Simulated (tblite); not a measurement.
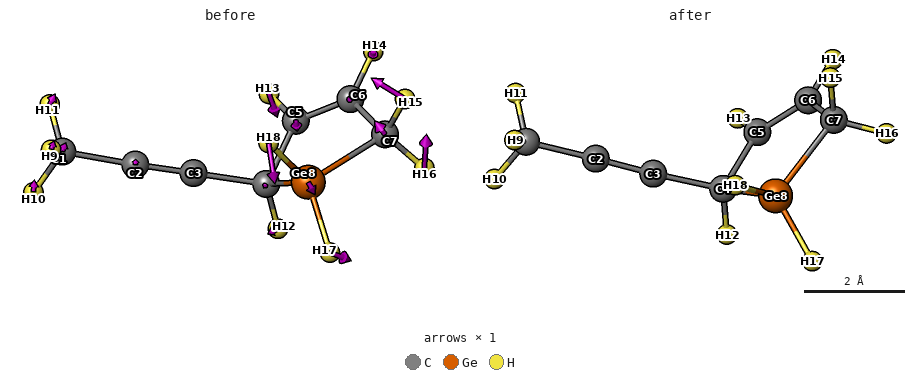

The structure of C7H10Ge before (left) and after (right) a relaxation, at one scale. The purple arrows give the displacements, at their true length.

A ball-and-stick model, seen from a free direction.

The calculation used GFN2-xTB geometry optimisation, gas phase (tblite). 

Summarise the run.

Answer. H18 moves most after the best rigid fit: 0.87 Å. Largest moves by element: H 0.87 Å, C 0.40 Å, Ge 0.31 Å. Among the contacts that change: C1–C2 1.499 → 1.448 Å, C5–C6 1.273 → 1.322 Å, C5–H13 1.128 → 1.081 Å, C3–C4 1.484 → 1.447 Å. Bond angles that change, for instance: H17–Ge8–H18 115.7° → 106.9°, C3–C4–Ge8 107.8° → 113.8°, C5–C4–H12 115.4° → 109.7°. Among other motions, torsion angles change about C7–Ge8 by about 30°, C4–Ge8 by about 25°, C6–C7 by about 25°. After 115 geometry steps the energy has fallen by 12.6 kcal/mol. The run took 2.6 s on 1 thread of Intel(R) Xeon(R) Processor @ 2.50GHz, on a shared host.
